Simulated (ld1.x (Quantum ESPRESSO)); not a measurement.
# A TM potential for oxygen, from input to tests

Aim: build the potential from the settings below, then test how well it stands in for the atom: other configurations, scattering, ghost states and the plane-wave cutoff that it needs.

Method: ld1.x (Quantum ESPRESSO) 7.5, LDA (PW92), scalar-relativistic.

## 1. The design

Typed settings, in words:

* element: oxygen (O, Z = 8)
* type: norm-conserving Troullier–Martins (Kleinman–Bylander form)
* frozen core: [He]
* valence charge: 6
* reference configuration: 2s2 2p4
* partial waves: 2s (bound): rc 0.65 bohr; 2p (bound): rc 1.55 bohr; 3d channel at 0.15 Ry: rc 1.25 bohr
* local potential: the d channel
* core correction: a·sin(br)/r model core inside 0.45 bohr

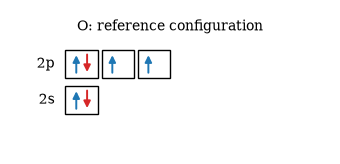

The outer shells as boxes. The arrows follow Hund's rule for the drawing; the calculation itself is spin-unpolarised.

An earlier all-electron run gives the scale for the radii.

All-electron outer shells of the reference configuration (LDA (PW92), scalar-relativistic, ld1.x):

```json
{"shell": "1s", "level (eV)": "-510.87", "outermost node (bohr)": "–", "outermost maximum (bohr)": "0.13"}
{"shell": "2s", "level (eV)": "-23.75", "outermost node (bohr)": "0.28", "outermost maximum (bohr)": "0.88"}
{"shell": "2p", "level (eV)": "-9.20", "outermost node (bohr)": "–", "outermost maximum (bohr)": "0.82"}
```

## 2. Generation

The input, O.in:

```
 &input
   title='O', zed=8., rel=1, dft='PW', iswitch=3,
   config='[He] 2s2 2p4 3d-2',
   nld=3, rlderiv=1.70, eminld=-4.0, emaxld=5.0, deld=0.02
 /
 &inputp
   pseudotype=2, tm=.true., lloc=2,
   nlcc=.true., rcore=0.45,
   file_pseudopw='O.UPF', file_wfcaegen='ae.wfc', file_wfcncgen='nc.wfc', file_beta='beta', file_chi='chi'
 /
3
2S  1  0   2.00   0.00  0.65  0.65  0.0
2P  2  1   4.00   0.00  1.55  1.55  0.0
3D  3  2  -2.00   0.15  1.25  1.25  0.0
 &test
   configts(1)='2s2 2p4'
 /
```

The run is started by

```console
$ ld1.x < O.in > O.out
```

What the program wrote to O.out (without the banner and most projector matrices):

```text
     Program LD1 v.7.5
     --------------------------- All-electron run ----------------------------

     O
     scalar relativistic calculation

     atomic number is  8.00
     dft =PW   lsd =0 sic =0 latt =0  beta=0.20 tr2=1.0E-14
     Exchange-correlation= PW
                           (   1   4   0   0   0   0   0)
     mesh =1095 r(mesh) =  99.04343 a.u. xmin = -7.00 dx = 0.01250
     1 Ry =  13.60569312 eV, c = 137.03599908

     n l     nl                  e(Ry)          e(Ha)          e(eV)
     1 0     1S 1( 2.00)       -37.5480       -18.7740      -510.8670
     2 0     2S 1( 2.00)        -1.7458        -0.8729       -23.7535
     2 1     2P 1( 4.00)        -0.6760        -0.3380        -9.1976

     final scf error:  1.3E-15 reached in  28 iterations

     Etot =    -149.052510 Ry,     -74.526255 Ha,   -2027.962713 eV

     Ekin =     148.546932 Ry,      74.273466 Ha,    2021.083973 eV
     Encl =    -354.760019 Ry,    -177.380009 Ha,   -4826.755947 eV
     Eh   =      72.705171 Ry,      36.352585 Ha,     989.204239 eV
     Exc  =     -15.544594 Ry,      -7.772297 Ha,    -211.494978 eV

     normalization and overlap integrals

     s(1S/1S) =  1.000000  <r> =   0.2007  <r2> =    0.0544  r(max) =   0.1298
     s(2S/2S) =  1.000000  <r> =   1.1472  <r2> =    1.6041  r(max) =   0.8786
     s(2P/2P) =  1.000000  <r> =   1.2642  <r2> =    2.1308  r(max) =   0.8151

     ------------------------ End of All-electron run ------------------------

     --------------------- Generating NC pseudopotential ---------------------

      Generating local pot.: lloc=2, matching radius rcloc =   1.2500

      Computing core charge for nlcc:

       r > 0.45 : true rho core
       r < 0.45 : rho core = a sin(br)/r    a=   3.97  b=   5.91

      Integrated core pseudo-charge :   0.40

      Wfc   2S  rcut= 0.651  Using Troullier-Martins method

      Wfc   2P  rcut= 1.561  Using Troullier-Martins method

     ------------------- End of pseudopotential generation -------------------

     [... the all-electron block is printed once more ...]


     Computing logarithmic derivative in   1.69355
     Computing logarithmic derivative in   1.69355
     Computing the partial wave expansion
     R is outside the sphere for l=    0 j= 0.00
     R is outside the sphere for l=    1 j= 0.00
       no projector for channel:   2

     ---------------------- Testing the pseudopotential ----------------------

     O
     scalar relativistic calculation

     atomic number is  8.00   valence charge is  6.00
     dft =PW   lsd =0 sic =0 latt =0  beta=0.20 tr2=1.0E-14
     mesh =1095 r(mesh) =  99.04343 xmin = -7.00 dx = 0.01250

     n l     nl             e AE (Ry)        e PS (Ry)    De AE-PS (Ry)
     1 0     2S   1( 2.00)       -1.74585       -1.74586        0.00001
     2 1     2P   1( 4.00)       -0.67601       -0.67601        0.00000

     eps = 3.2E-15  iter =  6

     Etot =    -149.052510 Ry,     -74.526255 Ha,   -2027.962713 eV
     Etotps =   -31.884436 Ry,     -15.942218 Ha,    -433.809846 eV

     Ekin =      20.647360 Ry,      10.323680 Ha,     280.921646 eV
     Encl =     -72.254209 Ry,     -36.127104 Ha,    -983.068594 eV
     Ehrt =      26.952745 Ry,      13.476373 Ha,     366.710782 eV
     Ecxc =      -7.117275 Ry,      -3.558638 Ha,     -96.835464 eV
     (Ecc =      -0.577413 Ry,      -0.288706 Ha,      -7.856099 eV)
     Epseu=      -0.113057 Ry,      -0.056528 Ha,      -1.538216 eV

     ---------------------- End of pseudopotential test ----------------------
```

It took 0.73 s on 1 thread of Neoverse-V2, shared host. This counts the later configuration tests of the new file too.

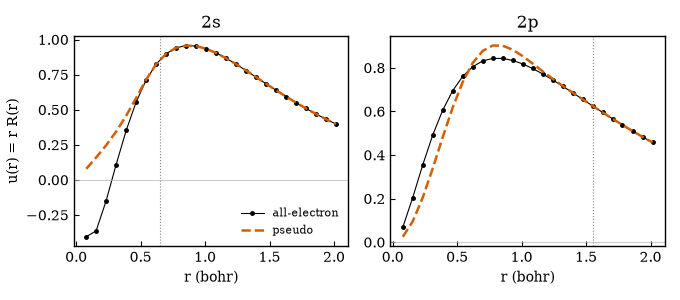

All-electron and pseudo partial waves (2s, 2p), with the matching radii dotted. The curves join 26 sampled radii.

(Continued in part 2 of 2.)
